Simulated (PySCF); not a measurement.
**C₃H₃F₂O₃S (charge −1): density, localisation and related maps**

Input

```
{"job": {"kind": "uv", "xc": "PBE0", "basis": "def2-SVPD", "nstates": 6, "ntriplets": 2}, "charge": -1, "multiplicity": 1}
O      1.687176    -1.064396    -0.330626
S      1.499450    -0.039573     0.691096
O      2.286246     1.162090     0.483919
O      1.490554    -0.546362     2.050082
C     -0.240240     0.464355     0.353384
F     -0.775085     1.435667     1.143789
C     -0.623402     0.397842    -1.086753
C     -1.071228    -0.664855    -0.127580
F     -2.415099    -0.733574     0.152425
H     -1.384161     1.078119    -1.444171
H      0.171060     0.158500    -1.774928
H     -0.624072    -1.648499    -0.136664
```

Command:

```sh
OMP_NUM_THREADS=1 python probes_run.py task.json out
```

Geometry: GFN2-xTB.

Computed with PySCF, PBE0/def2-SVPD, SCF density, gas phase.

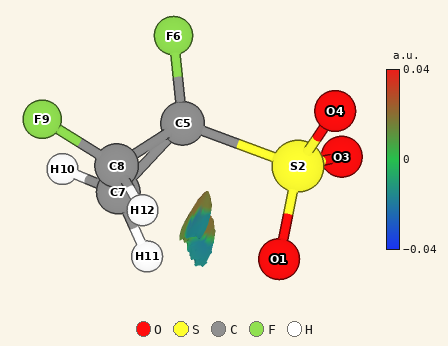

Figure 1. Non-covalent interaction (NCI) plot: the surface where the reduced density gradient is 0.4, for densities under 0.05 a.u., coloured by sign(λ₂)ρ; seen from one side.

Question: Which non-covalent interactions does the plot reveal?

Answer: Between O1 and S2 on one side and C8 and H12 on the other: a weak contact, attractive (blue-green) on one side and crowded (olive to red) on the other.

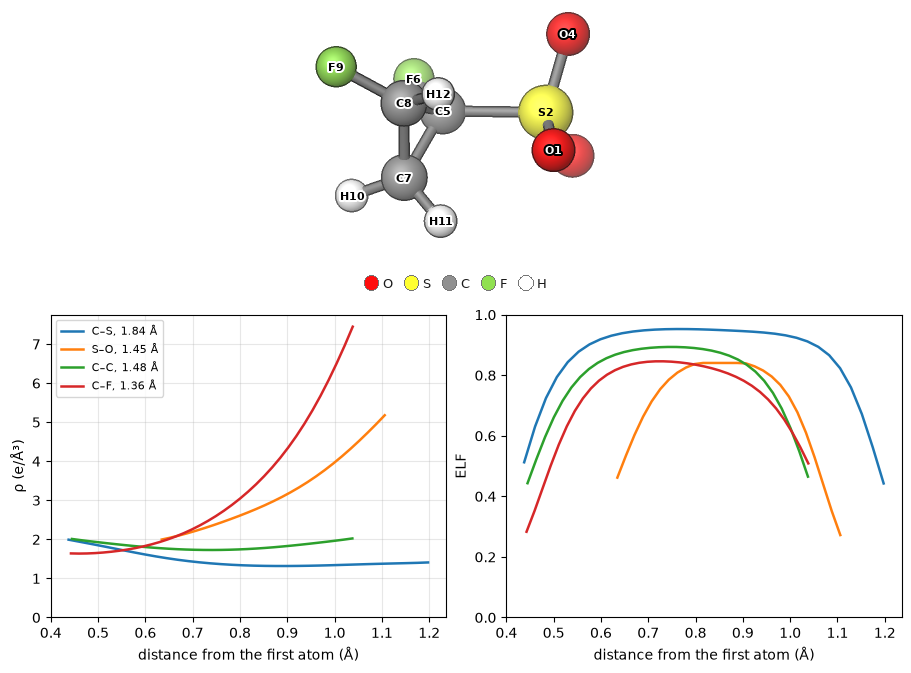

Figure 2. Total electron density and electron localisation function along straight lines between neighbouring atoms. The curves leave out the atomic cores. The structure is drawn too.

Question: What kind of bonding do the profiles show?

Answer: C–S (1.84 Å): ρ is about 1.3 e/Å³ halfway; the ELF peaks at about 0.95 between the atoms, as expected for a covalent bond.
S–O (1.45 Å): the density is about 2.3 e/Å³ at the midpoint; the ELF peaks at about 0.85 between the atoms: a polar covalent bond.
C–C (1.48 Å): ρ at the midpoint is about 1.7 e/Å³; the ELF peaks at about 0.90 between the atoms, as expected for localised, covalent bonding.
C–F (1.36 Å): the density is about 2.2 e/Å³ at the midpoint, with its minimum of 1.6 e/Å³ about 0.5 Å from C; the ELF peaks at about 0.85 between the atoms: a polar covalent bond.

The TDDFT PBE0/def2-SVPD run behind this (12 atoms in its input) took 45 s on one thread of Arm Neoverse V1, with a peak memory of 0.9 GiB. The host was shared, so the time is rough.
